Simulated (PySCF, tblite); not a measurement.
# Cl₃Ga₂H₇N₂OSi, a small molecule taken as a stand-in for a surface group (GaN 2-ring): infrared bands, NMR shifts and electronic excitations, part 2 of 2

tblite 0.8.0 and PySCF 2.14.0. Atoms count from 0, parts from 1.

## Step 5: Ultraviolet spectrum: PBE0/def2-SVP

What the job is given:

```
{"job": {"kind": "uv", "xc": "PBE0", "basis": "def2-SVP", "nstates": 6, "ntriplets": 2, "ip": false}, "charge": 0, "multiplicity": 1}
N     -0.432350    -1.727506     0.178537
Ga    -0.592680     0.233948     1.432868
N     -1.443359     0.736263    -0.437024
Ga    -0.469728    -0.681658    -1.427525
O      1.284443    -0.021551    -1.465389
Si     2.090253     0.755353    -0.361386
Cl     4.050411     0.526861    -0.585657
Cl     1.443081     2.626265    -0.122286
Cl     1.696444    -0.090156     1.559161
H     -1.311683    -2.204439     0.380540
H      0.291922    -2.426079     0.340078
H     -1.387426    -0.648601     2.442796
H     -0.523301     1.713195     1.977579
H     -1.324849     1.717671    -0.694570
H     -2.452991     0.587280    -0.402342
H     -0.918186    -1.096846    -2.815379
```

Level: TDDFT PBE0/def2-SVP, vertical, gas phase, core orbitals frozen in the response.

Output:

```text
coarse grid: 72920 points
cycle   1  E = -5706.3521674198  dE =  1.648e-01  |g| = 1.101e+00  |ddm| = 4.385e+00
cycle   2  E = -5705.9027230859  dE =  4.494e-01  |g| = 1.867e+00  |ddm| = 2.444e+00
cycle   3  E = -5706.5577433965  dE = -6.550e-01  |g| = 2.664e-01  |ddm| = 1.758e+00
cycle   4  E = -5706.5708300333  dE = -1.309e-02  |g| = 7.578e-02  |ddm| = 2.902e-01
cycle   5  E = -5706.5717818467  dE = -9.518e-04  |g| = 2.035e-02  |ddm| = 7.606e-02
cycle   6  E = -5706.5718760899  dE = -9.424e-05  |g| = 6.651e-03  |ddm| = 2.677e-02
cycle   7  E = -5706.5718845940  dE = -8.504e-06  |g| = 1.134e-03  |ddm| = 6.654e-03
final grid: 144544 points
cycle   8  E = -5706.5719142904  dE =  4.058e-08  |g| = 1.546e-03  |ddm| = 4.156e-03
cycle   9  E = -5706.5719136495  dE =  6.409e-07  |g| = 2.321e-03  |ddm| = 3.848e-03
cycle  10  E = -5706.5719148148  dE = -1.165e-06  |g| = 1.986e-04  |ddm| = 2.276e-03
cycle  11  E = -5706.5719148228  dE = -8.012e-09  |g| = 4.360e-05  |ddm| = 2.097e-04
cycle  12  E = -5706.5719148232  dE = -3.492e-10  |g| = 8.781e-06  |ddm| = 4.301e-05
converged SCF energy = -5706.5719148232

Static polarisability (au): isotropic 108.650, principal 99.171 108.209 118.570

Singlet excitations
state   eV       nm        f      main configurations
  1   5.5542    223.2   0.00225   H->L 0.96
  2   5.8687    211.3   0.00692   H->L+1 0.96
  3   6.0854    203.7   0.00469   H->L+2 0.93
  4   6.6174    187.4   0.03923   H->L+4 0.94
  5   6.6457    186.6   0.01464   H->L+3 0.95
  6   6.8109    182.0   0.00279   H-1->L 0.92

Triplet excitations (Tamm-Dancoff, eV): 5.2679 5.4162
```

Wall time 48 s (1 thread of Arm Neoverse V2, shared host); peak memory 1.1 GiB.

The orbitals next to the gap, with their largest atomic shares:

```csv
orbital,eV,atoms
HOMO−3,-9.20,"O4 37 %, Cl7 18 %, Cl6 13 %"
HOMO−2,-8.71,"N2 23 %, N0 18 %, Ga1 15 %"
HOMO−1,-7.79,"N0 23 %, N2 16 %, Ga1 13 %"
HOMO,-6.55,"Ga1 29 %, H12 23 %, H11 18 %"
LUMO,0.03,"Si5 37 %, Cl8 16 %, Cl6 14 %"
LUMO+1,0.45,"Ga1 28 %, H14 11 %, Ga3 11 %"
LUMO+2,0.76,"Ga1 47 %, Ga3 12 %, Cl8 9 %"
```

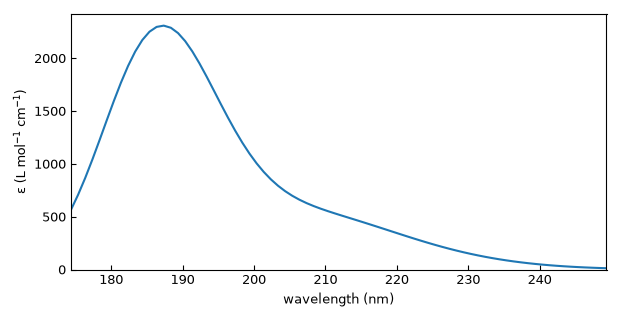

Absorption spectrum: each of the 6 states is a Gaussian band of 0.4 eV half-width at 1/e. Beyond the last state computed it falls off for lack of states.

Further results of this job:

```csv
property,computed
dipole moment (D),1.61
polarisability (Å³),16.10
HOMO–LUMO gap (eV),6.58
−ε(HOMO) (eV),6.55
```

## Step 6: NMR shieldings: B97-D/cc-pVDZ in water

Settings changed since step 5:

```diff
@@ -1,2 +1,2 @@
-{"job": {"kind": "uv", "xc": "PBE0", "basis": "def2-SVP", "nstates": 6, "ntriplets": 2, "ip": false}, "charge": 0, "multiplicity": 1}
+{"job": {"kind": "nmr", "xc": "B97-D", "basis": "cc-pVDZ", "pop": false, "solvent": "water"}, "charge": 0, "multiplicity": 1}
 N     -0.432350    -1.727506     0.178537
```

Method: GIAO B97-D/cc-pVDZ NMR shielding, non-relativistic, IEF-PCM water.

Output:

```text
coarse grid: 72920 points
cycle   1  E = -5710.4608777734  dE =  3.177e-01  |g| = 1.171e+00  |ddm| = 8.002e+00
cycle   2  E = -5709.0095705431  dE =  1.451e+00  |g| = 2.739e+00  |ddm| = 5.623e+00
cycle   3  E = -5710.7142427281  dE = -1.705e+00  |g| = 3.930e-01  |ddm| = 4.098e+00
cycle   4  E = -5710.7438118990  dE = -2.957e-02  |g| = 1.978e-01  |ddm| = 9.980e-01
cycle   5  E = -5710.7512433552  dE = -7.431e-03  |g| = 7.722e-02  |ddm| = 3.989e-01
cycle   6  E = -5710.7526516573  dE = -1.408e-03  |g| = 1.534e-02  |ddm| = 1.604e-01
cycle   7  E = -5710.7527097598  dE = -5.810e-05  |g| = 4.926e-03  |ddm| = 4.175e-02
cycle   8  E = -5710.7527159051  dE = -6.145e-06  |g| = 1.213e-03  |ddm| = 1.064e-02
final grid: 144544 points
cycle   9  E = -5710.7529964719  dE =  6.154e-07  |g| = 2.667e-03  |ddm| = 1.138e-02
cycle  10  E = -5710.7529898672  dE =  6.605e-06  |g| = 6.236e-03  |ddm| = 1.221e-02
cycle  11  E = -5710.7529979902  dE = -8.123e-06  |g| = 3.063e-04  |ddm| = 8.297e-03
cycle  12  E = -5710.7529980148  dE = -2.459e-08  |g| = 6.892e-05  |ddm| = 7.480e-04
cycle  13  E = -5710.7529980158  dE = -1.024e-09  |g| = 2.447e-05  |ddm| = 1.460e-04
cycle  14  E = -5710.7529980159  dE = -1.319e-10  |g| = 4.639e-06  |ddm| = 4.838e-05
converged SCF energy = -5710.7529980159

GIAO shielding tensors (ppm)
atom      isotropic    diamagn.    paramagn.     s11        s22        s33       span
  0 N      201.438     305.820    -104.382    180.916    198.325    225.074     44.158
  1 Ga    1723.983    2639.118    -915.135   1633.291   1750.209   1788.448    155.156
  2 N      210.915     305.953     -95.039    167.257    228.999    236.487     69.230
  3 Ga    1673.337    2643.165    -969.828   1589.127   1636.185   1794.697    205.570
  4 O      194.528     392.312    -197.785    171.116    196.447    216.021     44.905
  5 Si     445.048     884.295    -439.247    390.477    435.775    508.892    118.415
  6 Cl     835.015    1147.527    -312.512    739.622    762.528   1002.895    263.273
  7 Cl     814.126    1150.473    -336.347    730.529    754.056    957.794    227.265
  8 Cl     737.812    1151.512    -413.700    673.430    712.815    827.192    153.763
  9 H       30.751      30.873      -0.122     25.261     26.862     40.129     14.868
 10 H       30.323      31.173      -0.849     24.267     27.385     39.319     15.053
 11 H       26.489      30.386      -3.896     18.770     21.885     38.813     20.043
 12 H       26.368      31.248      -4.879     19.887     22.647     36.572     16.685
 13 H       29.812      31.072      -1.261     22.973     27.283     39.178     16.206
 14 H       29.324      29.679      -0.355     23.811     24.376     39.783     15.973
 15 H       27.017      29.812      -2.795     19.251     20.559     41.240     21.989
```

Wall time 35 s (1 thread of Arm Neoverse V2, shared host); peak memory 1.1 GiB.

In short: σ N0 201.4, N2 210.9, Ga3 1673, Ga1 1724, H12 26.37, H11 26.49 ppm.

## Step 7: Ultraviolet spectrum: BHandHLYP/6-31G*

Settings changed since step 6:

```diff
@@ -1,2 +1,2 @@
-{"job": {"kind": "nmr", "xc": "B97-D", "basis": "cc-pVDZ", "pop": false, "solvent": "water"}, "charge": 0, "multiplicity": 1}
+{"job": {"kind": "uv", "xc": "BHandHLYP", "basis": "6-31G*", "nstates": 6, "ntriplets": 0, "tda": true, "scf": {"damp": 0.1}}, "charge": 0, "multiplicity": 1}
 N     -0.432350    -1.727506     0.178537
```

Level: TDA BHandHLYP/6-31G*, vertical, gas phase, core orbitals frozen in the response.

Output:

```text
damping 0.10 in the first 6 cycles
final grid: 144544 points
cycle   1  E = -5708.0062997286  dE =  3.332e-01  |g| = 9.935e-01  |ddm| = 4.151e+00
cycle   2  E = -5708.0085284342  dE = -2.229e-03  |g| = 1.023e+00  |ddm| = 1.649e+00
cycle   3  E = -5708.0073421066  dE =  1.186e-03  |g| = 1.047e+00  |ddm| = 1.521e+00
cycle   4  E = -5707.9342753930  dE =  7.307e-02  |g| = 1.187e+00  |ddm| = 1.704e+00
cycle   5  E = -5707.9179925011  dE =  1.628e-02  |g| = 1.250e+00  |ddm| = 1.829e+00
cycle   6  E = -5707.4651003635  dE =  4.529e-01  |g| = 1.889e+00  |ddm| = 2.716e+00
cycle   7  E = -5707.2026889464  dE =  2.624e-01  |g| = 2.269e+00  |ddm| = 3.231e+00
cycle   8  E = -5708.1955169443  dE = -9.928e-01  |g| = 1.506e-01  |ddm| = 1.456e+00
cycle   9  E = -5708.2000697075  dE = -4.553e-03  |g| = 4.622e-02  |ddm| = 1.818e-01
cycle  10  E = -5708.2005439555  dE = -4.742e-04  |g| = 1.124e-02  |ddm| = 5.764e-02
cycle  11  E = -5708.2005705187  dE = -2.656e-05  |g| = 2.718e-03  |ddm| = 1.210e-02
cycle  12  E = -5708.2005720166  dE = -1.498e-06  |g| = 1.024e-03  |ddm| = 3.380e-03
cycle  13  E = -5708.2005722764  dE = -2.597e-07  |g| = 2.792e-04  |ddm| = 1.334e-03
cycle  14  E = -5708.2005722987  dE = -2.237e-08  |g| = 8.645e-05  |ddm| = 4.169e-04
cycle  15  E = -5708.2005723002  dE = -1.457e-09  |g| = 2.816e-05  |ddm| = 1.030e-04
cycle  16  E = -5708.2005723004  dE = -1.783e-10  |g| = 5.416e-06  |ddm| = 3.807e-05
converged SCF energy = -5708.2005723004

Static polarisability (au): isotropic 105.583, principal 97.116 105.087 114.547

Singlet excitations
state   eV       nm        f      main configurations
  1   6.2398    198.7   0.00506   H->L 0.75, H->L+1 0.14
  2   6.4056    193.6   0.01155   H->L+2 0.58, H->L+1 0.25, H->L+3 0.11
  3   6.7288    184.3   0.00492   H->L+1 0.51, H->L 0.19, H->L+2 0.14
  4   7.1936    172.4   0.11471   H->L+3 0.58, H->L+2 0.14
  5   7.4177    167.1   0.01001   H-1->L 0.49, H->L+4 0.23, H-1->L+1 0.11
  6   7.5670    163.8   0.09072   H->L+4 0.56, H-1->L 0.16, H-1->L+1 0.13
```

It took 39 s on 1 thread of Arm Neoverse V2, shared host; peak memory 1.1 GiB.

In short: HOMO -7.79 eV, LUMO 0.71 eV; lowest singlet 6.24 eV.

## Step 8: Comparing the runs: NMR shifts

Isotropic shieldings (ppm) of some atoms, chosen among heavy atoms and hydrogens apart, with basis size and wall time:

```csv
run,H14,H9,Ga3,Ga1,Si5,Cl7,Cl6,functions,time
PBE0/pcSseg-1,30.00,31.30,1488,1540,379.0,791,809,264,67 s
B97-D/cc-pVDZ in water,29.32,30.75,1673,1724,445.0,814,835,203,35 s
```

## Step 9: Comparing the runs: electronic excitations

Excitations and ground-state properties, with basis size and wall time:

```csv
run,lowest singlet (eV),brightest (eV),f,gap (eV),α (Å³),μ (D),functions,time
PBE0/def2-SVP,5.55,6.62,0.039,6.58,16.10,1.61,213,48 s
BHandHLYP/6-31G*,6.24,7.19,0.115,8.50,15.65,1.95,192,39 s
```

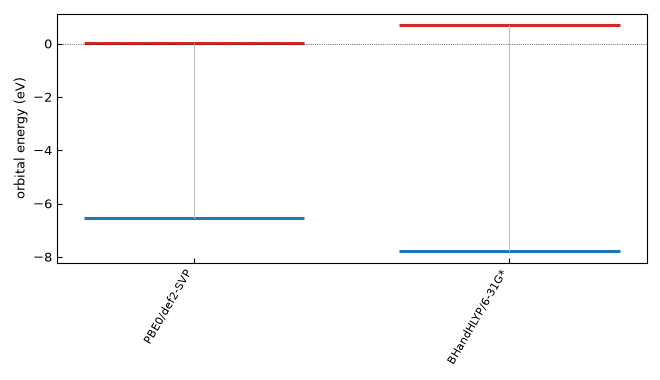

HOMO (blue) and LUMO (red) run by run.

## Step 10: What came out

This closing draws on all 2 parts.

| quantity | value |
| --- | --- |
| strongest single infrared mode (GFN2-xTB) | 1578 cm⁻¹ |
| 1H shifts against TMS (PBE0/pcSseg-1) | 5.64, 5.41, 4.54, 1.72, 1.62, 1.03, 0.42 ppm |
| 15N shifts against NH3 (PBE0/pcSseg-1) | 64.7, 52.9 ppm |
| 17O shifts against H2O (PBE0/pcSseg-1) | 148.3 ppm |
| 29Si shifts against TMS (PBE0/pcSseg-1) | -29.8 ppm |
| 35Cl shifts against HCl (PBE0/pcSseg-1) | 223, 158, 140 ppm |
| shieldings of Ga (PBE0/pcSseg-1) | Ga3 1488.3, Ga1 1539.9 ppm |
| lowest singlet (PBE0/def2-SVP) | 5.55 eV (223 nm), f = 0.002 |
| brightest single state of those computed | state 4, 6.62 eV, f = 0.039 |
| lowest triplet | 5.27 eV |
| range of the shielding of Ga3 | 1488 to 1673 ppm |
| range of the lowest singlet | 5.55 to 6.24 eV |

**Reading.** On relaxing, metal atoms bound new neighbours (Ga1–Cl8). No mode is imaginary at GFN2-xTB; the softest lies at 46 cm⁻¹. The first singlet state (HOMO→LUMO 0.96) lies at 5.55 eV and is weak; of the 6 states computed, the strongest absorption comes from states 4 to 5 together at 6.62 eV. The lowest triplet lies 0.29 eV below the lowest singlet (triplets in Tamm-Dancoff, singlets in full TDDFT). States above −ε(HOMO) lie where TDDFT describes them poorly and they hang on the basis; the brightest is among them. The basis of PBE0/def2-SVP has no diffuse functions, so Rydberg states are missing and the high states are unreliable. Across the 2 runs the shielding of Ga3 moves most, between 1488 (PBE0/pcSseg-1) and 1673 ppm (B97-D/cc-pVDZ in water). The lowest singlet runs from 5.55 eV (PBE0/def2-SVP) to 6.24 eV (BHandHLYP/6-31G*), while the orbital gap spans 6.58 to 8.50 eV. The lowest state need not be the same one in every run. Tight-binding geometries are rough for metal atoms; that holds for every run here that uses one unrelaxed. Spin-orbit coupling is left out, which matters for shieldings and couplings at and beside the heavy atoms. A capped cluster stands for the solid here, so long-range fields and strain are missing, and bands or shifts of the capping hydrogens have no counterpart in it.
